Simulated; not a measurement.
# H on a two-dimensional sheet of HfSeS of the 1T type: a probe moved over the surface at fixed height

Aim: map the energy of H on a two-dimensional sheet of HfSeS of the 1T type (3 atoms of substrate and one adsorbate in a 1 × 1 cell) over two coordinates, and find its wells, ridges and stiffness.

Computed with an electronic-structure code (DFT PBE+D3(BJ), scalar-relativistic, plane waves, PAW, unless a step's input says otherwise).

4 further runs of the same task are left out: 4 set aside as unsound or not needed.

### Step 1. The starting structure

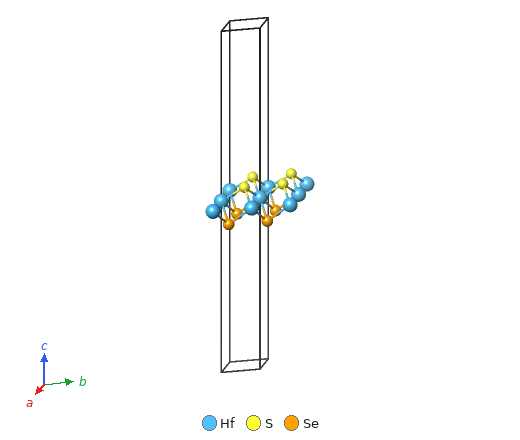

The starting structure, seen slightly off an axis (hafnium blue, sulfur yellow, selenium orange). 2×2×1 cells are drawn. Atoms on the faces are drawn again on the opposite ones.

Structure file:

```
CELL_PARAMETERS angstrom
3.67547 0.00000 0.00000
-1.83773 3.18305 0.00000
0.00000 0.00000 32.00000
ATOMIC_POSITIONS crystal
Hf 0.00000 0.00000 0.50243
S 0.33333 0.66667 0.54622
Se 0.66667 0.33333 0.45135
```

This sheet was relaxed beforehand with the same method; its gap on the mesh is 0.75 eV.

### Step 2. Plan of the scan

Atoms count from 1 in the order of the input.

H is moved over the surface cell at a fixed height above a rigid substrate; the origin of the map has the adsorbate above S2; the height is held at 3.00 Å.

- position of H4 along the first surface vector, from above S2: 6 values from 0.000 to 0.833, periodic
- position of H4 along the second surface vector, from above S2: 6 values from 0.000 to 0.833, periodic

Nothing else is relaxed. Points are written as (first, second).

The two vectors of the plane (Å): (3.675, 0.000, 0.000); (-1.838, 3.183, 0.000).

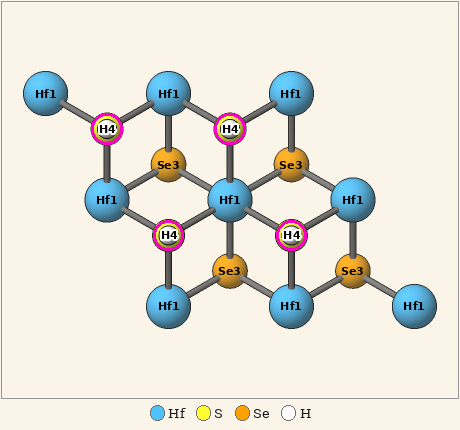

The geometry at (0/6, 0/6) of the map's two axes. Rings mark the moved atoms.

Below, 8 of the grid's runs; all are launched alike.

### Step 3. Point (0/6, 0/6) of the map's two axes

A dipole layer in the vacuum cancels the field that periodic copies would set up if the slab's two faces differ.

input.yaml reads:

```yaml
crystal:
  lattice:
    - [3.6754652049, 0.0, 0.0]
    - [-1.8377326025, 3.1830462382, 0.0]
    - [0.0, 0.0, 20.0358552309]
  atoms:
    - { symbol: Hf, position: [0.0, 0.0, 0.2812299156] }
    - { symbol: S, position: [0.3333333333, 0.6666666667, 0.3511632096] }
    - { symbol: Se, position: [0.6666666667, 0.3333333333, 0.1996420893] }
    - { symbol: H, position: [0.3333333333, 0.6666666667, 0.5008947767], spin: 1.0 }
basis:
  ecutwfc: 420
kpoints:
  mp_grid: { grid: [9, 9, 1] }
hamiltonian:
  xc: pbe
  dispersion: d3bj
scf:
  occupations: { method: gaussian, width: 0.05 }
output:
  forces: true
  eigenvalues: true
  populations: true
magnetization:
  spin_polarized: true
efield:
  axis: 3
  dipole_correction: true
  ramp_width: 0.04
```

On the command line:

```bash
$ dft run input.yaml --threads 1 --pin off --max-ram 3072MiB --backend cpu --events-out ev --progress --plain --runs-dir out
```

Log:

```text
Warning: RAYON_NUM_THREADS=1 ignored (pool sized by the plan → 1); use --threads N
Engine: dft, x86_64-unknown-linux-gnu
Pseudopotentials: kind: paw
Pseudopotential: Hf, paw, valence charge 26, recommended cutoff 420 eV (normal), Hf.paw
Pseudopotential: S, paw, valence charge 6, recommended cutoff 420 eV (normal), S.paw
Pseudopotential: Se, paw, valence charge 16, recommended cutoff 420 eV (normal), Se.paw
Pseudopotential: H, paw, valence charge 1, recommended cutoff 420 eV (normal), H.paw
Functional definition: PBE
  parameter kappa = 0.804
  parameter beta = 0.06672455060314922
  exchange = pbe_x(kappa = kappa, mu = beta*pi^2/3)
  correlation = pbe_c(beta = beta)
Crystal: 4 atoms, lattice volume = 234.403 Å³
Basis set: ecut = 420 eV, 4591 PW (Γ), exchange–correlation on 50×50×270 points (8 copies of the dense FFT grid, shifted against one another)
Bands: 30, of which v1, the nominal top of the filled ones, is band 25 counted from 1 (24 counted from 0)
Symmetry: 6 space group operations
k-points: 12 of 81 (time reversal used)
Non-local potential: Hf, projectors of the file, l = 0: 3, l = 1: 2, l = 2: 2, l = 3: 3
Non-local potential: S, projectors of the file, l = 0: 2, l = 1: 2, l = 2: 2
Non-local potential: Se, projectors of the file, l = 0: 2, l = 1: 2, l = 2: 3, l = 3: 1
Non-local potential: H, projectors of the file, l = 0: 2, l = 1: 1
PAW form: soft (Blöchl's): semilocal exchange-correlation on the pseudo side does not see the compensation charge
PAW one-centre angular grid: Hf, 590 points (default); XC on 64 Gauss nodes
PAW one-centre angular grid: S, 110 points (default); XC on 64 Gauss nodes
PAW one-centre angular grid: Se, 590 points (default); XC on 64 Gauss nodes
PAW one-centre angular grid: H, 110 points (default); XC on 64 Gauss nodes
Starting moments: Σ|m| = 1 μB on 1 of 4 sites
Initial wavefunctions: pseudopotential atomic-orbital guess
Functional: x = pbe(κ = 0.804, μ = 0.2195149727645171), c = pbe(β = 0.06672455060314922)
SCF iter   1: F=—  HF=-22111.939641 eV  |F-HF|=—  |Δ(HF+E_count)|=         —  Δρ=1.36e-2 (↑1.36e-2 ↓1.31e-2)  dr2=2.57e0  dr2_m=9.03e-3  M=1.000 μB ∫|m|=1.003 μB  β_m=1.00  ethr=3.10e-3  p=0.000 e·Å  D=5.44e-6 V/Å  ΔV_dip=-0.00 eV  dr2_dipole=6.12e-4  V_vac-E_F(+/−)=6.32/6.32 eV  ⟨swp⟩=7.5  Hψ=3196  notcnv=0
efield: sawtooth ramp at fractional position 0.8303 (placed from the atoms, in the widest stretch of the axis that holds none; the zero of the levels goes with the place), width 0.0400; the density the first Hamiltonian is built on has a dipole p = 0.000 e·Å; the dipole correction subtracts the counter field D = 5.44e-6 V/Å, which shifts the + side's vacuum level by -0.00 eV against the − side's; the planar-averaged density in the ramp window peaks in size at 9.1e-6 e/Å³
preconditioner: auto → Resta (q_TF=auto, 2.102 Å⁻¹)  ε∞=2.4  [insulator: Δε(μ)=1.502 eV  Ē_g=11.618 eV  σ=0.050 eV  W_gap=1.00  n_scr=42 (ndim 8)  ℏωp=13.5 eV  f_vac=0.619  D(μ)=0.00/eV (n_scr^D=0)  ε∞_Penn≈2.4  vacuum switching on, ρ_ref=9.8e-3 e/Å³]
spin=Collinear: Resta preconditioning applied to the charge; magnetization (m = ρ↑ − ρ↓) channel mixes plain (no charge-response kernel on spin).
SCF iter   2: F=—  HF=-22111.388447 eV  |F-HF|=—  |Δ(HF+E_count)|=   5.51e-1  Δρ=7.81e-3 (↑7.81e-3 ↓7.53e-3)  dr2=6.87e-1  dr2_m=2.67e-3  M=1.000 μB ∫|m|=1.007 μB  β_m=1.00  ethr=3.10e-3  p=0.004 e·Å  D=3.26e-3 V/Å  ΔV_dip=-0.07 eV  dr2_dipole=1.49e-4  V_vac-E_F(+/−)=6.11/6.18 eV  ⟨swp⟩=3.0  Hψ=1234  notcnv=0  defer=32  κ⁻¹=1.0e0(r=1)
SCF iter   3: F=—  HF=-22111.229531 eV  |F-HF|=—  |Δ(HF+E_count)|=   1.59e-1  Δρ=3.75e-3 (↑3.75e-3 ↓3.58e-3)  dr2=1.08e-1  dr2_m=7.15e-4  M=1.000 μB ∫|m|=1.010 μB  β_m=1.00  ethr=1.40e-3  p=-0.001 e·Å  D=-7.91e-4 V/Å  ΔV_dip=0.02 eV  dr2_dipole=3.58e-4  V_vac-E_F(+/−)=5.77/5.76 eV  ⟨swp⟩=2.7  Hψ=1073  notcnv=0  defer=32  κ⁻¹=5.9e-2(r=2)
SCF iter   4: F=—  HF=-22111.221632 eV  |F-HF|=—  |Δ(HF+E_count)|=   7.90e-3  Δρ=1.77e-3 (↑1.77e-3 ↓1.69e-3)  dr2=1.70e-2  dr2_m=1.39e-4  M=1.000 μB ∫|m|=1.010 μB  β_m=1.00  ethr=2.21e-4  p=0.005 e·Å  D=4.04e-3 V/Å  ΔV_dip=-0.08 eV  dr2_dipole=4.77e-4  V_vac-E_F(+/−)=5.44/5.52 eV  ⟨swp⟩=2.6  Hψ=1124  notcnv=0  defer=32  κ⁻¹=1.7e-2(r=3)
SCF iter   5: F=—  HF=-22111.224719 eV  |F-HF|=—  |Δ(HF+E_count)|=   3.09e-3  Δρ=1.06e-3 (↑1.06e-3 ↓1.03e-3)  dr2=6.07e-3  dr2_m=3.77e-5  M=1.000 μB ∫|m|=1.011 μB  β_m=1.00  ethr=3.47e-5  p=0.001 e·Å  D=5.03e-4 V/Å  ΔV_dip=-0.01 eV  dr2_dipole=2.12e-6  V_vac-E_F(+/−)=5.42/5.43 eV  ⟨swp⟩=1.6  Hψ=764  notcnv=0  defer=32  κ⁻¹=1.7e-3(r=4)
SCF iter   6: F=—  HF=-22111.227091 eV  |F-HF|=—  |Δ(HF+E_count)|=   2.37e-3  Δρ=2.03e-4 (↑2.03e-4 ↓1.98e-4)  dr2=3.17e-4  dr2_m=2.41e-6  M=1.000 μB ∫|m|=1.011 μB  β_m=1.20  ethr=1.24e-5  p=-0.002 e·Å  D=-1.54e-3 V/Å  ΔV_dip=0.03 eV  dr2_dipole=8.72e-7  V_vac-E_F(+/−)=5.40/5.37 eV  ⟨swp⟩=2.6  Hψ=1180  notcnv=0  defer=32
Mixer restart at iter 6: flushing history
spin-set hold released at iteration 6 (site moments contracting): the magnetisation degrees of freedom join the quasi-Newton model from the next iteration; the mixer history was flushed
SCF iter   7: F=—  HF=-22111.227749 eV  |F-HF|=—  |Δ(HF+E_count)|=   6.59e-4  Δρ=1.25e-4 (↑1.25e-4 ↓1.20e-4)  dr2=1.07e-4  dr2_m=7.61e-8  M=1.000 μB ∫|m|=1.011 μB  β_m=0.45  ethr=6.48e-7  p=-0.002 e·Å  D=-1.42e-3 V/Å  ΔV_dip=0.03 eV  dr2_dipole=3.70e-8  V_vac-E_F(+/−)=5.39/5.36 eV  ⟨swp⟩=3.1  Hψ=1349  notcnv=0  defer=32
density mixer auto → msr1: gapped (density of states about μ 0.15 of a free-electron gas's, 42 screened modes)
SCF iter   8: F=—  HF=-22111.228086 eV  |F-HF|=—  |Δ(HF+E_count)|=   3.37e-4  Δρ=5.61e-5 (↑5.20e-5 ↓5.61e-5)  dr2=2.03e-5  dr2_m=7.00e-7  M=1.000 μB ∫|m|=1.011 μB  β_m=0.51  ethr=2.19e-7  p=-0.002 e·Å  D=-1.48e-3 V/Å  ΔV_dip=0.03 eV  dr2_dipole=3.59e-9  V_vac-E_F(+/−)=5.39/5.36 eV  ⟨swp⟩=2.0  Hψ=971  notcnv=0  defer=32
SCF iter   9: F=—  HF=-22111.228379 eV  |F-HF|=—  |Δ(HF+E_count)|=   2.93e-4  Δρ=2.46e-5 (↑2.01e-5 ↓2.46e-5)  dr2=2.12e-6  dr2_m=5.96e-7  M=1.000 μB ∫|m|=1.011 μB  β_m=0.71  ethr=4.14e-8  p=-0.002 e·Å  D=-1.58e-3 V/Å  ΔV_dip=0.03 eV  dr2_dipole=7.39e-9  V_vac-E_F(+/−)=5.39/5.36 eV  ⟨swp⟩=2.3  Hψ=1366  notcnv=0  defer=32
SCF iter  10: F=—  HF=-22111.228571 eV  |F-HF|=—  |Δ(HF+E_count)|=   1.93e-4  Δρ=8.60e-6 (↑7.32e-6 ↓8.60e-6)  dr2=1.75e-6  dr2_m=2.82e-8  M=1.000 μB ∫|m|=1.011 μB  β_m=0.65  ethr=4.34e-9  p=-0.002 e·Å  D=-1.64e-3 V/Å  ΔV_dip=0.03 eV  dr2_dipole=6.53e-7  V_vac-E_F(+/−)=5.39/5.36 eV  ⟨swp⟩=3.2  Hψ=1549  notcnv=0  defer=32
SCF iter  11: F=—  HF=-22111.228576 eV  |F-HF|=—  |Δ(HF+E_count)|=   4.57e-6  Δρ=5.37e-6 (↑4.44e-6 ↓5.37e-6)  dr2=1.16e-6  dr2_m=5.52e-9  M=1.000 μB ∫|m|=1.011 μB  β_m=0.56  ethr=3.57e-9  p=-0.002 e·Å  D=-1.87e-3 V/Å  ΔV_dip=0.04 eV  dr2_dipole=1.62e-7  V_vac-E_F(+/−)=5.40/5.36 eV  ⟨swp⟩=2.5  Hψ=971  notcnv=0  defer=32
iter 12 did not close the SCF: its close was put off for a magnetic moment that had not settled (scf_convergence_deferred on its scf_iter line)
SCF iter  12: F=-22111.228576 eV  HF=-22111.228576 eV  |F-HF|=2.35e-7  |Δ(HF+E_count)|=   2.43e-7  Δρ=2.16e-6 (↑1.88e-6 ↓2.16e-6)  dr2=5.67e-8  dr2_m=4.09e-9  M=1.000 μB ∫|m|=1.011 μB  β_m=0.73  ethr=2.04e-10  p=-0.002 e·Å  D=-1.85e-3 V/Å  ΔV_dip=0.04 eV  dr2_dipole=2.67e-9  V_vac-E_F(+/−)=5.40/5.36 eV  ⟨swp⟩=10.6  Hψ=3249  notcnv=0
iter 13 met the thresholds in force, and the SCF goes on: an eigenvalue changes by 2.11 meV, over its tolerance of 0.50 meV (output.eigenvalues, Limitations)
SCF iter  13: F=-22111.228577 eV  HF=-22111.228577 eV  |F-HF|=1.79e-8  |Δ(HF+E_count)|=   2.98e-7  Δρ=9.60e-7 (↑9.60e-7 ↓9.11e-7)  dr2=1.00e-8  dr2_m=6.52e-10  M=1.000 μB ∫|m|=1.011 μB  β_m=0.75  ethr=1.16e-10  p=-0.002 e·Å  D=-1.90e-3 V/Å  ΔV_dip=0.04 eV  dr2_dipole=1.47e-10  V_vac-E_F(+/−)=5.40/5.36 eV  ⟨swp⟩=3.1  Hψ=2693  notcnv=0
SCF iter  14: F=-22111.228577 eV  HF=-22111.228577 eV  |F-HF|=1.35e-9  |Δ(HF+E_count)|=   2.77e-8  Δρ=2.59e-7 (↑2.59e-7 ↓2.23e-7)  dr2=8.24e-10  dr2_m=3.05e-11  M=1.000 μB ∫|m|=1.011 μB  ethr=2.05e-11  p=-0.002 e·Å  D=-1.92e-3 V/Å  ΔV_dip=0.04 eV  dr2_dipole=6.21e-11  V_vac-E_F(+/−)=5.40/5.36 eV  ⟨swp⟩=2.0  Hψ=2317  notcnv=0
SCF 1 converged in 14 iterations: F = -22111.228577 eV  dr2 = 8.24e-10
SCF converged after 14 iterations
an eigenvalue changed by more than its tolerance at an iteration that met the thresholds in force, so the SCF went on 1 time: the last check found none over its tolerance
Magnetization: 1.0000 μB (25.0000 up, 24.0000 down)
Absolute magnetization: 1.0106 μB (∫|ρ↑−ρ↓|, with the PAW one-centre terms)
Spin contamination: 0.0005 ħ² per cell (⟨S²⟩ above its minimum at these occupations)
Per-site moments (μB) at R_I (Å): [(0.0060644474758821685, 1.0489431016415272), (0.005464315936159607, 1.0489431016415272), (0.002773942562187528, 1.104945730489336), (0.8634097921006129, 1.2375000007884482)]
Free energy (F): -22111.228577 eV
Harris-Foulkes:  -22111.228577 eV  (|F-HF|=1.35e-9)
Internal energy: -22111.228577 eV  (E = F + TS)
E sigma→0 (E₀):  -22111.228577 eV
Fermi energy:    -0.482931 eV
Dipole field:    D = -0.001926 V/Å  (p = -0.002494 e·Å, saw-weighted, corrected)
Work function:   Φ+ = 5.3967 eV   Φ− = 5.3580 eV
Levels:          The Fermi level and band energies are counted from a zero that moves with the ramp; work functions are not
--- Per-component energies (eV) ---
  E_band       = -1074.472042
  E_kinetic    = 658.108605
  E_local      = -47076.792541  (includes V_loc(G=0)·N_el)
  E_nonlocal   = -1810.463531
  E_hartree    = 22988.506138
  E_xc         = -509.147602
  E_vxc        = -461.703911  (∫ρ·V_xc dr)
  E_paw        = -9438.294447  (= ΣΔE_a)
  E_vpaw       = 1639.519583  (= ΣTr[D̂ρ^β])
  E_aug_tail   = -0.001466  (compensation charges beyond the density's cutoff)
  E_efield     = 0.000002  (sawtooth field / dipole correction)
  E_vefield    = -0.156209  (∫n·V_field dr)
  E_ewald      = 13077.626205
  E_disp       = -0.769939  (pairwise vdW)
  E_smearing   = -0.000000  (= −TS)
  E_closure    = -0.000000  (closes the sum)
  Σ components = -22111.228577   (vs F -22111.228577, Δ=0.00e0)
--- Forces (eV/Å), atoms counted from 1 ---
  atom   1  Hf    -0.00000000    -0.00000000    -0.00342382
  atom   2  S      0.00000000    -0.00000000     0.00307895
  atom   3  Se     0.00000000     0.00000000     0.00600189
  atom   4  H     -0.00000000    -0.00000000    -0.00566750
  max |Σ_I F_I| component: 1.05e-5 eV/Å
--- Band table (eV; the first three rows and the last of 24) ---
  k-point 0 ↑: bands = ["-63.2422", "-47.4851", "-47.4851", "-47.4785", "-47.4785", "-47.4757", "-31.9108", "-31.8237", "-31.8237", "-14.1635", "-13.3888", "-13.2063", "-13.1827", "-13.1827", "-13.1770", "-13.1770", "-13.1714", "-12.7252", "-5.4223", "-3.7265", "-3.7265", "-3.3150", "-1.9702", "-0.8527", "-0.8527", "0.7483", "0.7483", "1.3642", "3.8314", "4.3159"]
  k-point 1 ↑: bands = ["-63.2416", "-47.4851", "-47.4851", "-47.4785", "-47.4784", "-47.4757", "-31.9068", "-31.8437", "-31.8282", "-14.0393", "-13.3722", "-13.2052", "-13.1814", "-13.1796", "-13.1773", "-13.1741", "-13.1737", "-12.7336", "-5.2697", "-4.0715", "-3.6700", "-3.1703", "-1.8930", "-1.6451", "-1.2146", "0.7356", "1.1840", "1.6922", "3.6662", "4.2475"]
  k-point 2 ↑: bands = ["-63.2400", "-47.4851", "-47.4849", "-47.4785", "-47.4783", "-47.4755", "-31.8983", "-31.8921", "-31.8395", "-13.7281", "-13.3256", "-13.2024", "-13.1821", "-13.1811", "-13.1776", "-13.1768", "-13.1384", "-12.7526", "-4.9357", "-4.4961", "-3.5683", "-3.2168", "-2.9272", "-1.7069", "-1.6347", "0.4025", "1.8529", "2.1315", "3.5623", "4.2675"]
  k-point 11 ↓: bands = ["-63.2327", "-47.4844", "-47.4844", "-47.4780", "-47.4779", "-47.4745", "-31.9366", "-31.9317", "-31.8666", "-13.3040", "-13.2408", "-13.1943", "-13.1930", "-13.1838", "-13.1825", "-13.1698", "-12.7513", "-12.5593", "-4.9693", "-4.8083", "-4.4334", "-3.2132", "-3.0571", "-2.9597", "1.5100", "2.0559", "2.2659", "4.2470", "4.5536", "4.7381"]
--- Löwdin populations: 4 sites ---
  site symbol       q [e]    m [muB]
     0     Hf     25.2706     0.0132
     1      S      6.3160    -0.0039
     2     Se     16.2644     0.0045
     3      H      1.0010     0.9828
  spilling = 0.003023 (of n_electrons = 49.000000)
```

Run time: 25 s. Hardware: 1 thread of Intel Xeon Platinum 8259CL at 2.50GHz (Skylake/Cascade Lake), shared host; peak memory 0.56 GiB.

Read from this run: gap on the mesh 0.73 eV; ionisation potential 5.76 eV (top face), 5.72 eV (bottom face); electron affinity 5.03 eV (top face), 4.99 eV (bottom face).

### Step 4. Point (0/6, 2/6) of the map's two axes

input.yaml, as its differences from that of step 3:

```diff
@@ -9,3 +9,3 @@
     - { symbol: Se, position: [0.6666666667, 0.3333333333, 0.1996420893] }
-    - { symbol: H, position: [0.3333333333, 0.6666666667, 0.5008947767], spin: 1.0 }
+    - { symbol: H, position: [0.3333333333, 1.0, 0.5008947767], spin: 1.0 }
 basis:
```

On the command line:

```bash
$ dft run input.yaml --threads 1 --pin off --max-ram 3072MiB --backend cpu --events-out ev --progress --plain --runs-dir out
```

Log, cut to the lines that bear on the results:

```text
Warning: RAYON_NUM_THREADS=1 ignored (pool sized by the plan → 1); use --threads N
[...]
[... 5 set-up lines as earlier in the session ...]
[...]
  atom   1  Hf    -0.00048096    -0.00002612     0.00400282
  atom   2  S      0.00192210    -0.00546737     0.01214088
  atom   3  Se     0.00067398    -0.00113518     0.00253887
  atom   4  H     -0.00211524     0.00662887    -0.01868386
[...]
--- Band table (eV; the first three rows and the last of 82) ---
[...]
--- Löwdin populations: 4 sites ---
  site symbol       q [e]    m [muB]
     0     Hf     25.2696     0.0064
     1      S      6.3180    -0.0020
     2     Se     16.2648     0.0027
     3      H      0.9997     0.9901
  spilling = 0.003017 (of n_electrons = 49.000000)
```

Run time: 84 s. Hardware: 1 thread of Intel Xeon Platinum 8259CL at 2.50GHz (Skylake/Cascade Lake), shared host; peak memory 0.79 GiB.

This gives gap on the mesh 0.74 eV; ionisation potential 5.73 eV; electron affinity 5.00 eV.

### Step 5. Grid point (2/6, 4/6) of the map's two axes

input.yaml, as its differences from that of step 4:

```diff
@@ -9,3 +9,3 @@
     - { symbol: Se, position: [0.6666666667, 0.3333333333, 0.1996420893] }
-    - { symbol: H, position: [0.3333333333, 1.0, 0.5008947767], spin: 1.0 }
+    - { symbol: H, position: [0.6666666667, 1.3333333333, 0.5008947767], spin: 1.0 }
 basis:
```

On the command line:

```bash
$ dft run input.yaml --threads 1 --pin off --max-ram 3072MiB --backend cpu --events-out ev --progress --plain --runs-dir out
```

Log, cut to the lines that bear on the results:

```text
Warning: RAYON_NUM_THREADS=1 ignored (pool sized by the plan → 1); use --threads N
[...]
[... 5 set-up lines as earlier in the session ...]
[...]
  atom   1  Hf    -0.00000000    -0.00000000     0.00907171
  atom   2  S      0.00000000    -0.00000000     0.02251387
  atom   3  Se     0.00000000     0.00000000     0.00065945
  atom   4  H     -0.00000000    -0.00000000    -0.03224715
[...]
--- Band table (eV; the first three rows and the last of 24) ---
[...]
--- Löwdin populations: 4 sites ---
  site symbol       q [e]    m [muB]
     0     Hf     25.2694     0.0044
     1      S      6.3191    -0.0021
     2     Se     16.2650     0.0022
     3      H      0.9989     0.9929
  spilling = 0.003013 (of n_electrons = 49.000000)
```

Run time: 27 s. Hardware: 1 thread of Intel Xeon Platinum 8259CL at 2.50GHz (Skylake/Cascade Lake), shared host; peak memory 0.57 GiB.

Read from this run: gap on the mesh 0.75 eV; ionisation potential 5.71 eV (top face), 5.72 eV (bottom face); electron affinity 4.96 eV (top face), 4.98 eV (bottom face).

### Step 6. The run at (4/6, 2/6) of the map's two axes

input.yaml, as its differences from that of step 5:

```diff
@@ -9,3 +9,3 @@
     - { symbol: Se, position: [0.6666666667, 0.3333333333, 0.1996420893] }
-    - { symbol: H, position: [0.6666666667, 1.3333333333, 0.5008947767], spin: 1.0 }
+    - { symbol: H, position: [1.0, 1.0, 0.5008947767], spin: 1.0 }
 basis:
```

On the command line:

```bash
$ dft run input.yaml --threads 1 --pin off --max-ram 3072MiB --backend cpu --events-out ev --progress --plain --runs-dir out
```

Log, cut to the lines that bear on the results:

```text
[...]
SCF converged after 15 iterations
an eigenvalue changed by more than its tolerance at an iteration that met the thresholds in force, so the SCF went on 2 times: the last check found none over its tolerance
Magnetization: 1.0000 μB (25.0000 up, 24.0000 down)
Absolute magnetization: 1.0037 μB (∫|ρ↑−ρ↓|, with the PAW one-centre terms)
[...]
  atom   2  S      0.00000000    -0.00000000     0.01630577
  atom   3  Se    -0.00000000     0.00000000     0.00172430
  atom   4  H     -0.00000000     0.00000000    -0.02561000
[...]
--- Band table (eV; the first three rows and the last of 24) ---
[...]
--- Löwdin populations: 4 sites ---
  site symbol       q [e]    m [muB]
     0     Hf     25.2694     0.0030
     1      S      6.3185    -0.0003
     2     Se     16.2649     0.0018
     3      H      0.9993     0.9929
  spilling = 0.003018 (of n_electrons = 49.000000)
```

Wall time 26 s (1 thread of Intel Xeon Platinum 8259CL at 2.50GHz (Skylake/Cascade Lake), shared host); peak memory 0.54 GiB.

Read from this run: gap on the mesh 0.74 eV; ionisation potential 5.73 eV; electron affinity 4.98 eV.

(Continued in part 2 of 4.)
